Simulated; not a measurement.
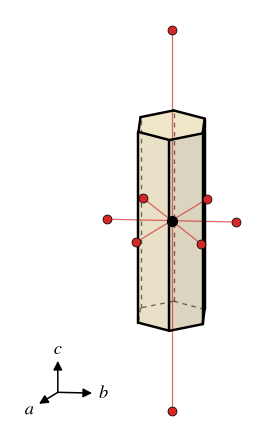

For Tm, coordinates from a relaxation at fixed volume with DFT r2SCAN, scalar-relativistic, plane waves, PAW; the starting structure was generated, so it need not be a known form of this composition: the Wigner–Seitz cell of the crystal's lattice, with lines to the lattice points that define its faces. The drawing is computed from the coordinates (standard cell, symmetry found to 0.002 Å).

a = 3.669 Å, b = 3.669 Å, c = 11.882 Å, α = 90.00°, β = 90.00°, γ = 120.00°; lattice centring P.

> What is the cell's combinatorial type?

A hexagonal prism: 8 faces (6 with 4 edges, 2 with 6 edges), 18 edges, 12 vertices. Its volume is that of the primitive cell, 138.5 Å³.

> Which lattice vectors do the faces bisect?

| example | length (Å) | faces | edges of each | area (Å²) |
| --- | --- | --- | --- | --- |
| a + b | 3.67 | 6 | 4 | 25.2 |
| c | 11.88 | 2 | 6 | 11.7 |

Timing: the r2SCAN fixed-volume relaxation behind this (4 atoms in its input) took 5.4 min on 4 threads (processor not recorded). The program was a development build.
